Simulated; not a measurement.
# Vibrational modes of TiSi

TiSi in the hexagonal space group P6₃/mmc. The arrows show how the atoms move in three of the vibrations at the zone centre; half a period later all arrows turn round. Modes computed with PBEsol by linear response, at the computed lattice constants.

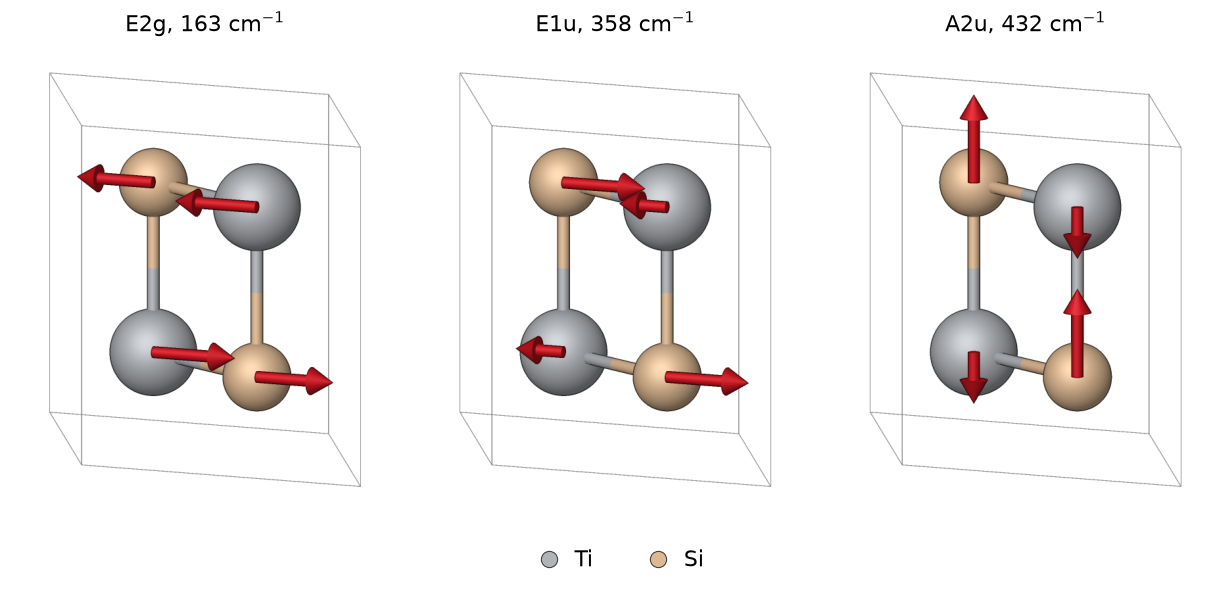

- The E2g mode at 163 cm⁻¹ is twofold, so the motion can also point elsewhere; in it Ti has 66 % of the kinetic energy.
- The E1u mode at 358 cm⁻¹ is twofold, so the motion can also point elsewhere; in it Si has 63 % of the kinetic energy.
- The A2u mode at 432 cm⁻¹: Si has 63 % of the kinetic energy.

This is a hypothetical crystal: its structure was drawn up for calculations, not measured.
